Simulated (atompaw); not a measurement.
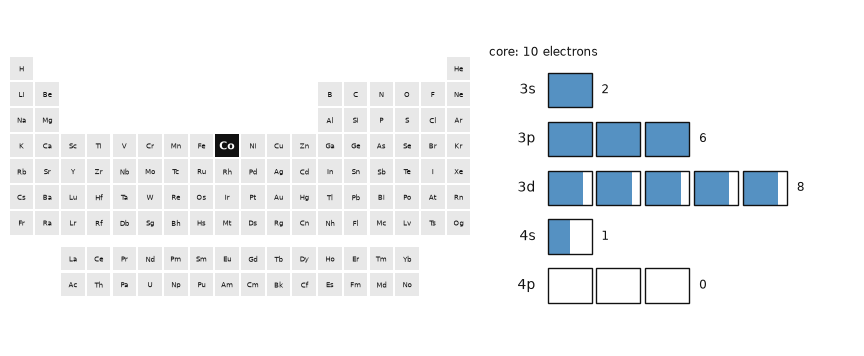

Fig. 1: Left, the place of cobalt in the periodic table; right, the valence shells of the reference configuration: a box for each of the 2l + 1 orbitals, shaded by the share of the shell that is filled, with the electron count at the right.

Pseudopotential generation for Co

Cobalt (Co, Z = 27), core [Ne], reference valence 3s2 3p6 3d8 4s1 4p0, valence charge 17. Level asked for: PAW (atompaw) potential, PBE, scalar-relativistic, made with atompaw 4.2.0.5.

**Input file**
```
Co 27
GGA-PBE scalarrelativistic loggrid 1500 logderivrange -9 5 351
4 4 3 0 0 0
4 0 1
4 1 0
3 2 8
0 0 0
c
c
v
v
c
v
v
v
2
1.55 1.50 1.30 0.90
n
n
y
0.05
n
custom rrkj vanderbiltortho gaussian
bessel
1.10
1.55
0.90
1.55
1.35
1.35
```

The lines that ask for output files, and the closing END, are left off the end of the input.

Hardware: 1 CPU thread, shared host.

Run as:
```bash
atompaw < Co.input > Co.log
```

**The program's output**
```
 Completed calculations for Co (AE)

 Exchange-correlation type: GGA, Perdew-Burke-Ernzerhof

 Radial integration grid is logarithmic
 r0 =   3.0804019E-04 h =   8.3170852E-03   n =      1500 rmax =   8.0000000E+01

 Scalar relativistic calculation

 AEatom converged in  58 iterations
   nz     =  27.00
   delta  =       3.340627726616E-15

 All Electron Orbital energies:
  n  l      occupancy      energy
  1  0      2.0000000E+00 -5.5773601E+02
  2  0      2.0000000E+00 -6.5686005E+01
  3  0      2.0000000E+00 -7.1739053E+00
  4  0      1.0000000E+00 -3.2154813E-01
  2  1      6.0000000E+00 -5.6204276E+01
  3  1      6.0000000E+00 -4.4814815E+00
  4  1      0.0000000E+00 -5.9492454E-02
  3  2      8.0000000E+00 -3.1146971E-01

 Total energy
   Total                    :    -2786.38035876209824

 ---
 Completed calculations for Co (SC)

 Exchange-correlation type: GGA, Perdew-Burke-Ernzerhof

 Radial integration grid is logarithmic
 r0 =   3.0804019E-04 h =   8.3170852E-03   n =      1500 rmax =   8.0000000E+01

 Scalar relativistic calculation

 SCatom converged in   3 iterations
   nz     =  27.00
   delta  =       2.474959409414E-17

 Valence Electron Orbital energies:
  n  l      occupancy      energy
   3  0      2.0000000E+00 -7.1739053E+00
   4  0      1.0000000E+00 -3.2154813E-01
   3  1      6.0000000E+00 -4.4814815E+00
   4  1      0.0000000E+00 -5.9492454E-02
   3  2      8.0000000E+00 -3.1146971E-01

 Total energy
   Total                    :    -2786.38035876250660
   Valence                  :     -376.20430599148864

 PAW parameters:
       lmax =            2
         rc =    1.5519832377837766
        irc =         1026
   rc_shape =    1.5011906593202948
    rc_vloc =    1.3032184718467983
    rc_core =   0.90373486602457453
   Vloc: truncated form - Vps(r)=A.sin(qr)/r for r<rc
   Projector type: RRKJ pseudization + Vanderbilt ortho.
   Gaussian compensation charge shape with gausstol =   1.0000E-04

 Number of basis functions     6
 No.   n  nodes  l      Energy         Cp coeff         Occ
  1    3    2    0   -0.7173905E+01 -0.1688277E+00  0.2000000E+01
  2    4    3    0   -0.3215481E+00 -0.2121327E+01  0.1000000E+01
  3    3    1    1   -0.4481482E+01 -0.5649081E+00  0.6000000E+01
  4    4    2    1   -0.5949245E-01 -0.7440946E+01  0.0000000E+00
  5    3    0    2   -0.3114697E+00 -0.4591556E+04  0.8000000E+01
  6  999    1    2    0.5000000E-01 -0.6086547E+03  0.0000000E+00

 Eigenvalues of overlap operator (in the basis of projectors):
    1       -1.31471717E-01
    2        5.82447833E-02
    3        4.13697197E-01
    4        2.55270916E+01
    5        1.85116950E+02
    6        1.87153362E+06

The overlap operator has at least one negative eigenvalue!
It might be not positive definite...
Program is stopping.
This probably means that your projectors are too similar
or that your PAW basis is incomplete.
Advice: try to change your input parameters (f.i. : reference energies).
```

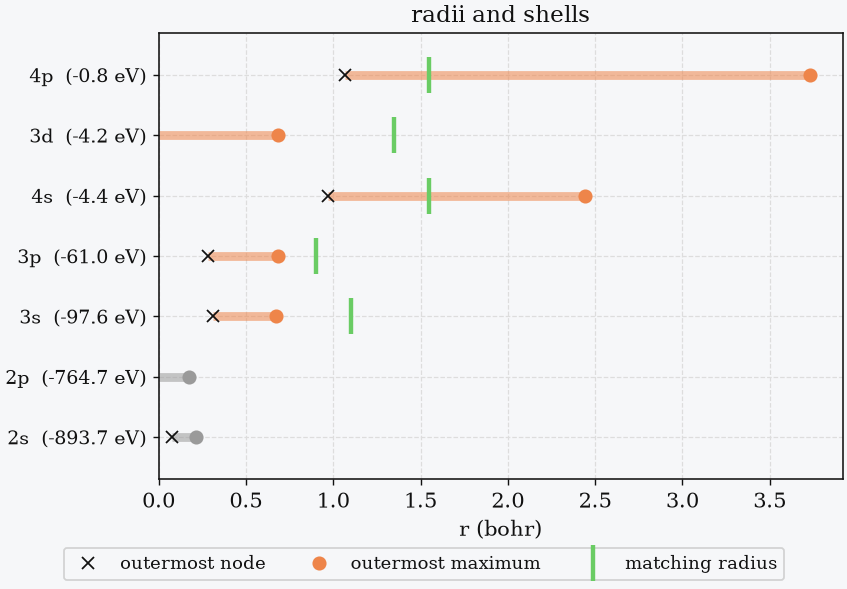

Fig. 2: Outer shells of the all-electron reference atom: each bar runs from the outermost node (or the nucleus) to the outermost maximum of u(r); the tick is the radius chosen for the pseudo-wave. Shells without a tick have no pseudo-wave of their own. Levels, nodes and maxima are from ld1.x, scalar-relativistic.

- Radii against the shells: 3s: 1.10 bohr, outside the maximum; 3p: 0.90 bohr, outside the maximum; 4s: 1.55 bohr, between node and maximum; 3d: 1.35 bohr, outside the maximum; 4p: 1.55 bohr, between node and maximum.

**What the run reported**

- outcome: ended with an error
- wall time: 19 s

**What went wrong**

The generator stopped with the message “atompaw: The overlap operator has at least one negative eigenvalue!”. In words: the overlap operator built from these waves and projectors is not positive definite.
